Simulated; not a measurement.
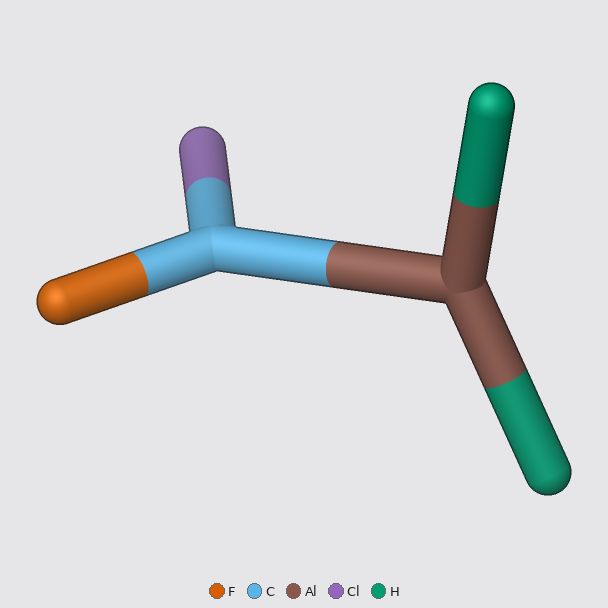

The species has charge +1 and is a spin singlet. The geometry was computed by an optimisation with PBE0-D4/def2-TZVP. No frequency run is at hand to confirm it as a minimum. Level of theory: RKS PBE0-D4/def2-TZVPP.

Give the HOMO energy (Kohn–Sham orbital) at this level.

−14.33 eV.

What is the HOMO–LUMO gap?

4.96 eV.

Cost: the PBE0-D4/def2-TZVPP run behind this (6 atoms in its input) took 1.7 s on 2 threads of Intel Xeon Platinum 8488C. The host was shared with other jobs. The program was a development build.
